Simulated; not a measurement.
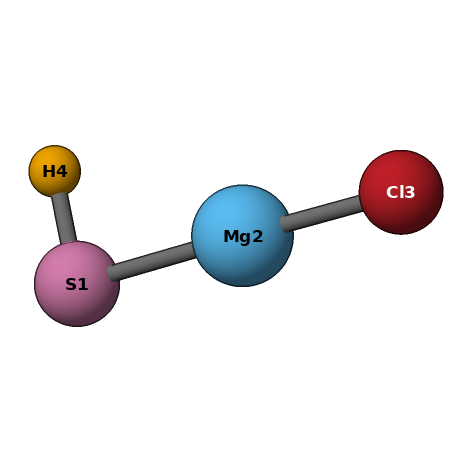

The questions are on Mulliken charges. Computed geometry: PBE0-D4/def2-TZVP optimisation. No frequency run is at hand to confirm it as a minimum. Method: RKS PBE0-D4/def2-TZVP.

Question: Which atom carries the highest charge (most positive or least negative)?

Answer: Mg2 (0.79 e).

Question: And the lowest?

Answer: S1 (−0.51 e).

List the Mulliken charges.

```tsv
atom	value (e)
S1	−0.51
Mg2	0.79
Cl3	−0.45
H4	0.17
```

Mulliken values depend strongly on the basis set and can even reverse the polarity of a bond.

Timing: the PBE0-D4/def2-TZVP relaxation behind this (4 atoms in its input) took 9.5 s on 2 threads (processor not recorded). The program was a development build.
